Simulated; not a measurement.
TiGe: several calculations on one system

Part 1: Vibrations

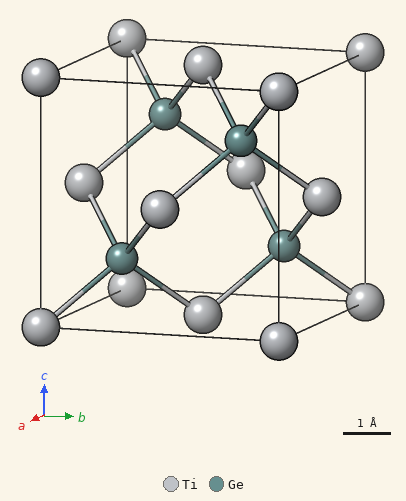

Normal modes of crystalline TiGe (a generated structure) relaxed at 21 GPa, space group F-43m (No. 216), at the zone centre. A ball-and-stick model of the conventional cell (4 times the calculation's cell), seen slightly off an axis. Lengths and directions refer to the drawn axes.

Method: DFT PBE, scalar-relativistic, plane waves, PAW. Settings: plane-wave cutoff 420 eV; k-point mesh 10 × 10 × 10; occupations gaussian; smearing width 0.01 eV; target pressure 21 GPa; no spin polarisation.

> Give the spectrum at this point.

The calculation's cell holds 2 atoms, so there are 3 optical modes, in 1 level. The optical modes span T₂. No level is unstable.

```
level  symmetry  frequency (cm⁻¹)                    activity
    1        T₂               332  infrared- and Raman-active
```

The crystal is a metal, so free carriers screen the infrared response.

The modes drawn as arrows (one member of each degenerate set):

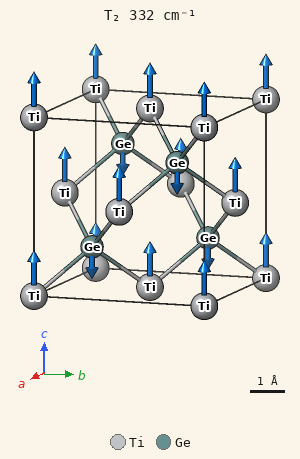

Part 2: Vibrations

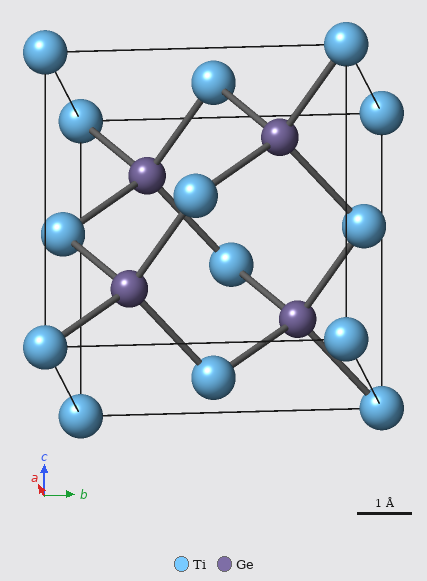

Phonons of a crystal of TiGe (a generated structure) relaxed at 3 GPa, at the zone centre. Style: ball-and-stick. Shown: the conventional cell (4 times the calculation's cell), from a free direction. Lengths and directions refer to the drawn axes.

The calculation used DFT PBEsol, scalar-relativistic, plane waves, PAW. Set-up: plane-wave cutoff 420 eV; k-point mesh 10 × 10 × 10; occupations gaussian; smearing width 0.01 eV; target pressure 3 GPa; no spin polarisation.

Frequencies are those without the non-analytic (LO–TO) term.

Q: List the optical modes.

A: The calculation's cell holds 2 atoms, so there are 3 optical modes, in 1 level. The optical modes span T₂. No level is unstable.

| level | symmetry | frequency (cm⁻¹) | activity |
| --- | --- | --- | --- |
| 1 | T₂ | 267 | infrared- and Raman-active |

The modes drawn as arrows (one member of each degenerate set):

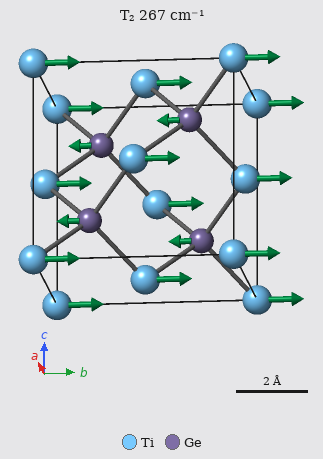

Part 3: One mode

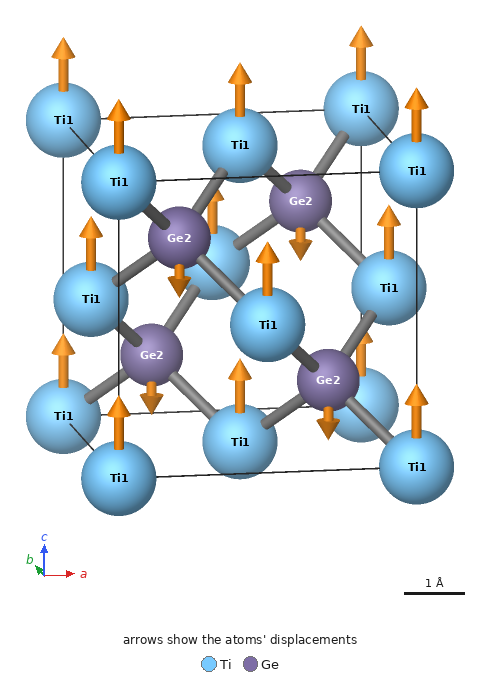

One vibrational mode of solid TiGe (a generated structure) relaxed at 40 GPa at the zone centre. Displacements are drawn as orange arrows; their common scale and sign are arbitrary. The picture is a ball-and-stick view of the conventional cell (4 times the calculation's cell), seen slightly off an axis. Lengths and directions refer to the drawn axes.

Level of theory: DFT LDA, scalar-relativistic, plane waves, PAW. Settings: plane-wave cutoff 420 eV; k-point mesh 12 × 12 × 12; occupations gaussian; smearing width 0.01 eV; target pressure 40 GPa; no spin polarisation.

Describe the mode and give its frequency.

This is the T₂ mode (triply degenerate; one member of the set is drawn) at 11.8 THz, the only optical level, infrared- and Raman-active by symmetry. The Ti sublattice moves against the Ge sublattice, along c; the kinetic energy is shared as Ti 60 %, Ge 40 %. The crystal is a metal, so free carriers screen the infrared response.

Part 4: One mode

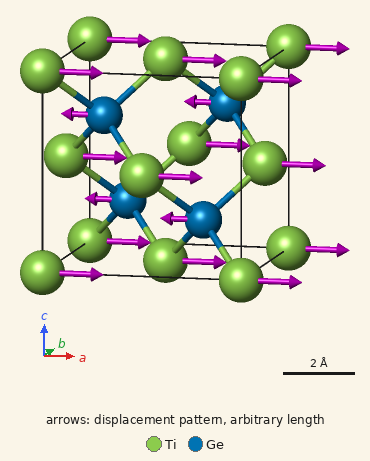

One vibrational mode of a crystal of TiGe (a generated structure) relaxed at 2 GPa at the zone centre. The purple arrows give the relative displacements of the atoms. The picture is a ball-and-stick view of the conventional cell (4 times the calculation's cell), seen slightly off an axis. Lengths and directions refer to the drawn axes.

Theory: DFT PBE, scalar-relativistic, plane waves, PAW. Settings: plane-wave cutoff 420 eV; k-point mesh 10 × 10 × 10; occupations gaussian; smearing width 0.01 eV; target pressure 2 GPa; no spin polarisation.

Frequencies are those without the non-analytic (LO–TO) term.

Question: What mode is this, and where does it lie in the spectrum?

Answer: This is the T₂ mode (triply degenerate; one member of the set is drawn) at 31.5 meV, the only optical level, infrared- and Raman-active by symmetry. The Ti sublattice moves against the Ge sublattice, along a; the kinetic energy is shared as Ti 60 %, Ge 40 %.

Part 5: Softest mode

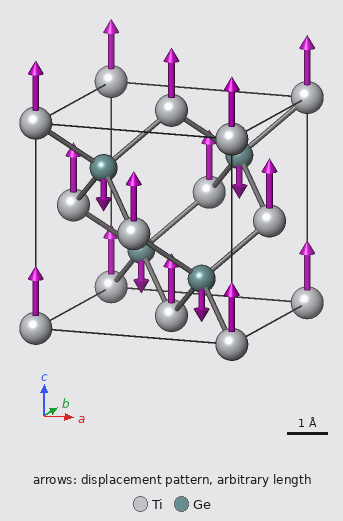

The lowest optical mode of solid TiGe (a generated structure) relaxed at 31 GPa, space group F-43m (No. 216), at the zone centre. The purple arrows give the relative displacements of the atoms. The picture is a ball-and-stick view of the conventional cell (4 times the calculation's cell), seen slightly off an axis. Lengths and directions refer to the drawn axes.

Theory: DFT PBE, scalar-relativistic, plane waves, PAW.

The input:
```yaml
crystal:
  lattice:
    - [0.0, 2.6485252944, 2.6485252944]
    - [2.6485252944, 0.0, 2.6485252944]
    - [2.6485252944, 2.6485252944, 0.0]
  atoms:
    - { symbol: Ti, position: [0.0, 0.0, 0.0] }
    - { symbol: Ge, position: [0.25, 0.25, 0.25] }
basis:
  ecutwfc: 420
kpoints:
  mp_grid: { grid: [10, 10, 10] }
hamiltonian:
  xc: pbe
scf:
  occupations: { method: gaussian, width: 0.01 }
output:
  eigenvalues: true
phonons:
  method: dfpt
  eigenvectors: true
```

**Is the structure stable against all modes at this point?**

Yes: this softest mode has a real frequency, and so have all others here. That speaks for this wave vector alone: the rest of the zone wasn't checked in this run. This is the T₂ mode (triply degenerate; one member of the set is drawn) at 10.7 THz, the only optical level, infrared- and Raman-active by symmetry. The Ti sublattice moves against the Ge sublattice, along c; the kinetic energy is shared as Ti 60 %, Ge 40 %. The crystal is a metal, so free carriers screen the infrared response.

Part 6: Softest mode

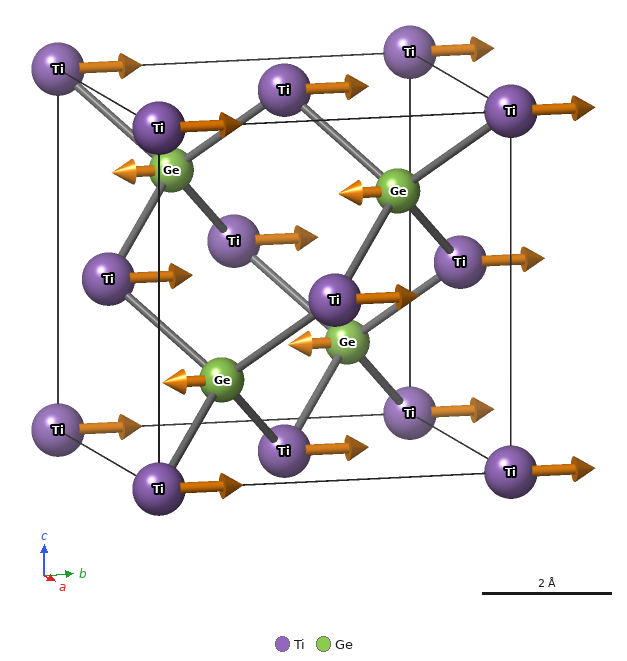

The lowest optical mode of crystalline TiGe (a generated structure) relaxed at 5 GPa, space group F-43m (No. 216), at the zone centre. The orange arrows are the displacements of the atoms (eigenvector over the root of the mass), of arbitrary overall length and sign. A ball-and-stick model of the conventional cell (4 times the calculation's cell), seen slightly off an axis. Lengths and directions refer to the drawn axes.

Level of theory: DFT PBE, scalar-relativistic, plane waves, PAW. Set-up: plane-wave cutoff 420 eV; k-point mesh 10 × 10 × 10; occupations gaussian; smearing width 0.01 eV; target pressure 5 GPa; no spin polarisation.

Frequencies are those without the non-analytic (LO–TO) term.

**Is this crystal at a minimum with respect to the drawn distortion?**

Yes: this softest mode has a real frequency, and so have all others here. That speaks for this wave vector alone: the rest of the zone wasn't checked in this run. This is the T₂ mode (triply degenerate; one member of the set is drawn) at 269 cm⁻¹, the only optical level, infrared- and Raman-active by symmetry. The Ti sublattice moves against the Ge sublattice, along b; the kinetic energy is shared as Ti 60 %, Ge 40 %.

Wall-clock times: PBE phonon run (4 runs), 16 to 22 s each; LDA phonon run, 22 s; PBEsol phonon run, 24 s. They ran on one thread (processor not recorded). This isn't a like-for-like benchmark. The program was a development build.
